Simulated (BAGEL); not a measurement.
# HF/cc-pVDZ (density fitting with qzvpp-jkfit) run of B2H2OF2 (SMILES BOB(F)F)

What is the vertical ionisation energy of B2H2OF2 at HF/cc-pVDZ (density fitting with qzvpp-jkfit)? 

The results are computed with BAGEL 1.2.2.

### Step 1. Starting point

B2H2OF2 has 7 atoms, charge 0, and is taken as a singlet. As SMILES, `BOB(F)F`. The shape is that of a GFN2-xTB optimisation.

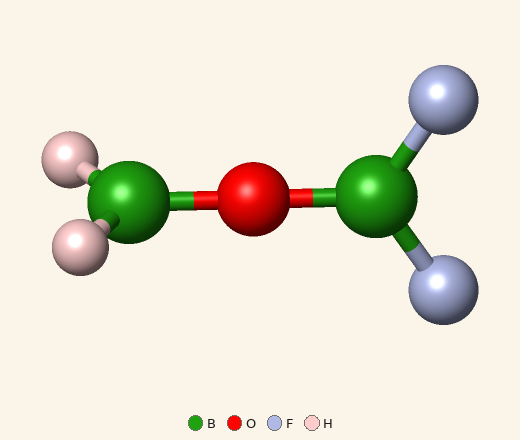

The structure, seen from a chosen angle (boron green, oxygen red, fluorine light blue, hydrogen pink).

### Step 2. The energy at HF/cc-pVDZ (density fitting with qzvpp-jkfit)

File job.json:

```json
{ "bagel": [

{
  "title": "molecule",
  "basis": "cc-pvdz.json",
  "df_basis": "qzvpp-jkfit",
  "angstrom": true,
  "geometry": [
    { "atom": "B", "xyz": [   -0.505170,    1.206810,    0.312310 ] },
    { "atom": "O", "xyz": [   -0.012080,    0.030090,    0.005910 ] },
    { "atom": "B", "xyz": [    0.472540,   -1.130780,   -0.292770 ] },
    { "atom": "F", "xyz": [   -0.297330,   -2.193530,   -0.489200 ] },
    { "atom": "F", "xyz": [    1.776020,   -1.343350,   -0.425070 ] },
    { "atom": "H", "xyz": [   -0.651450,    1.482430,    1.445270 ] },
    { "atom": "H", "xyz": [   -0.782520,    1.948330,   -0.556450 ] }
  ]
},
{
  "title": "hf"
},
{
  "title": "print",
  "file": "orbitals.molden",
  "orbitals": true
}

]}
```

The basis set cc-pVDZ is read from a file made from the Basis Set Exchange's data (not shown).

On the command line:

```console
$ BAGEL_NUM_THREADS=1 BAGEL job.json > job.out
```

Output:

```text
* using 1 threads per process

  ===============================================================
  ===============================================================

  *** Geometry ***

  { "atom" : "B", "xyz" : [     -0.954633,      2.280540,      0.590180 ] },
  { "atom" : "O", "xyz" : [     -0.022828,      0.056862,      0.011168 ] },
  { "atom" : "B", "xyz" : [      0.892971,     -2.136865,     -0.553255 ] },
  { "atom" : "F", "xyz" : [     -0.561872,     -4.145171,     -0.924454 ] },
  { "atom" : "F", "xyz" : [      3.356191,     -2.538564,     -0.803266 ] },
  { "atom" : "H", "xyz" : [     -1.231062,      2.801387,      2.731164 ] },
  { "atom" : "H", "xyz" : [     -1.478748,      3.681810,     -1.051538 ] },

  Number of auxiliary basis functions:      417

  Since a DF basis is specified, we compute 2- and 3-index integrals:
    o Being stored without compression. Storage requirement is 0.021 GB

  Number of basis functions:       80
  Number of electrons      :       38

    * METHOD: MOLECULE                             0.15

  *** RHF ***

  === Nuclear Repulsion ===
   154.2566924241

      * DIIS with orbital gradients will be used.

  === RHF iteration (cc-pvdz.json) ===
      0       -324.23263397          0.01808058           0.04
      1       -324.41378781          0.01152459           0.04
      2       -324.49136319          0.00111070           0.04
      3       -324.49220659          0.00021382           0.04
      4       -324.49223607          0.00007832           0.04
      5       -324.49224026          0.00001040           0.04
      6       -324.49224037          0.00000291           0.04
      7       -324.49224038          0.00000093           0.04
      8       -324.49224039          0.00000031           0.04
      9       -324.49224039          0.00000010           0.04
     10       -324.49224039          0.00000004           0.04
     11       -324.49224039          0.00000002           0.04
     12       -324.49224039          0.00000000           0.04
    * SCF iteration converged.

    * Permanent dipole moment:
           (    0.234705,    -0.555808,    -0.144464) a.u.

    * METHOD: HF                                   0.66

    * METHOD: PRINT                                0.01

  ===============================================================
```

It took 0.99 s on 1 thread of Arm Neoverse V2, shared host; peak memory 0.096 GiB.

### Step 3. The doublet cation, same level

File input.json:

```json
{ "bagel" : [

{
  "title" : "molecule",
  "basis" : "cc-pvdz.json",
  "df_basis" : "qzvpp-jkfit",
  "angstrom" : true,
  "geometry" : [
    { "atom" : "B", "xyz" : [      -0.505170,       1.206810,       0.312310 ] },
    { "atom" : "O", "xyz" : [      -0.012080,       0.030090,       0.005910 ] },
    { "atom" : "B", "xyz" : [       0.472540,      -1.130780,      -0.292770 ] },
    { "atom" : "F", "xyz" : [      -0.297330,      -2.193530,      -0.489200 ] },
    { "atom" : "F", "xyz" : [       1.776020,      -1.343350,      -0.425070 ] },
    { "atom" : "H", "xyz" : [      -0.651450,       1.482430,       1.445270 ] },
    { "atom" : "H", "xyz" : [      -0.782520,       1.948330,      -0.556450 ] }
  ]
},

{
  "title" : "uhf",
  "charge" : 1,
  "nopen" : 1
},

{
  "title" : "print",
  "file" : "orbitals.molden",
  "orbitals" : true
}

]}
```

The basis set cc-pVDZ is read from a file made from the Basis Set Exchange's data (not shown).

On the command line:

```console
$ BAGEL_NUM_THREADS=1 BAGEL input.json > input.out
```

Output:

```text
* using 1 threads per process

  ===============================================================
  ===============================================================

  *** Geometry ***

  { "atom" : "B", "xyz" : [     -0.954633,      2.280540,      0.590180 ] },
  { "atom" : "O", "xyz" : [     -0.022828,      0.056862,      0.011168 ] },
  { "atom" : "B", "xyz" : [      0.892971,     -2.136865,     -0.553255 ] },
  { "atom" : "F", "xyz" : [     -0.561872,     -4.145171,     -0.924454 ] },
  { "atom" : "F", "xyz" : [      3.356191,     -2.538564,     -0.803266 ] },
  { "atom" : "H", "xyz" : [     -1.231062,      2.801387,      2.731164 ] },
  { "atom" : "H", "xyz" : [     -1.478748,      3.681810,     -1.051538 ] },

  Number of auxiliary basis functions:      417

  Since a DF basis is specified, we compute 2- and 3-index integrals:
    o Being stored without compression. Storage requirement is 0.021 GB

  Number of basis functions:       80
  Number of electrons      :       38

    * METHOD: MOLECULE                             0.15

  *** Open-shell HF ***

  === Nuclear Repulsion ===
   154.2566924241

      * DIIS with orbital gradients will be used.

  === UHF iteration (cc-pvdz.json) ===
      0       -323.76783043          0.03665006           0.09
      1       -323.96470067          0.02465526           0.09
      2       -324.02339015          0.01446009           0.09
      3       -324.05925374          0.00126788           0.09
      4       -324.05991103          0.00068891           0.09
      5       -324.06020002          0.00045804           0.09
      6       -324.06052585          0.00037816           0.09
      7       -324.06097711          0.00023983           0.09
      8       -324.06111729          0.00012948           0.09
      9       -324.06117810          0.00006596           0.09
     10       -324.06119923          0.00002189           0.09
     11       -324.06120285          0.00000897           0.09
     12       -324.06120408          0.00000455           0.09
     13       -324.06120429          0.00000194           0.09
     14       -324.06120433          0.00000109           0.09
     15       -324.06120434          0.00000059           0.09
     16       -324.06120434          0.00000034           0.09
     17       -324.06120435          0.00000009           0.09
     18       -324.06120435          0.00000005           0.09
     19       -324.06120435          0.00000002           0.09
     20       -324.06120435          0.00000001           0.08
     21       -324.06120435          0.00000001           0.08
    * SCF iteration converged.

    * S^2 (UHF) is 0.7806

    * Permanent dipole moment:
           (    1.422418,    -3.396870,    -0.879119) a.u.

    * METHOD: UHF                                  2.03

    * METHOD: PRINT                                0.01

  ===============================================================
```

It took 2.4 s on 1 thread of Arm Neoverse V2, shared host; peak memory 0.096 GiB.

### Step 4. Results

At HF/cc-pVDZ (density fitting with qzvpp-jkfit):

```
                                          quantity          value
                     singlet B2H2OF2: total energy  -324.49224 Eh
                    singlet B2H2OF2: dipole moment         1.58 D
                      singlet B2H2OF2: HOMO energy      -12.80 eV
                      singlet B2H2OF2: LUMO energy        2.77 eV
                    singlet B2H2OF2: HOMO–LUMO gap       15.58 eV
                      doublet cation: total energy  -324.06120 Eh
                              doublet cation: ⟨S²⟩          0.781
vertical ionisation energy (to the doublet cation)      11.729 eV
```

What this shows: Removing an electron at fixed nuclei costs 11.73 eV (270 kcal/mol). −ε(HOMO) before ionisation, 12.80 eV, is 1.08 eV above this ionisation energy.
